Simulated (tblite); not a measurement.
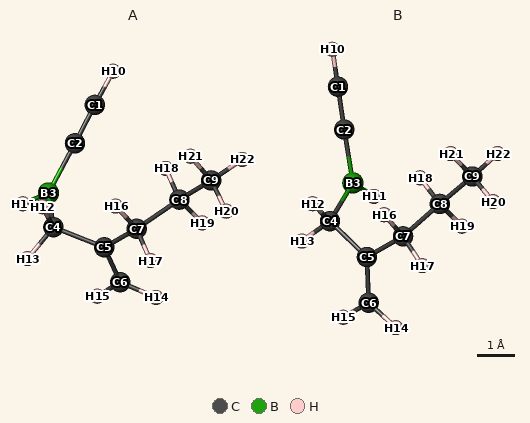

Two geometries of C$_{8}$H$_{13}$B, drawn at one scale. One is the start of a relaxation, the other its converged end. A ball-and-stick model, seen from a free direction.

The calculation used GFN2-xTB geometry optimisation, gas phase in tblite 0.8.0. 

### Which one is relaxed?

Structure B is the relaxed one. The energy falls by 6.16 kcal/mol in 141 geometry steps. The atom that moves furthest after the best rigid fit is H11 (2.38 Å). Largest moves by element: H 2.38 Å, B 1.12 Å, C 0.91 Å. Among the contacts that change: C2–B3 1.553 → 1.504 Å, C4–H13 1.126 → 1.093 Å, C7–H17 1.115 → 1.092 Å, C4–H12 1.108 → 1.093 Å. Among the angles between lasting bonds that change: C4–C5–C7 119.6° → 114.6°, B3–C4–H12 109.1° → 112.1°, C4–C5–C6 120.5° → 123.2°. Groups turn about B3–C4 by about 60°, C4–C5 by about 35°, C5–C7 by about 35°. Cost: 4.1 s on 1 thread of Intel(R) Xeon(R) Processor @ 2.50GHz, on a shared host.
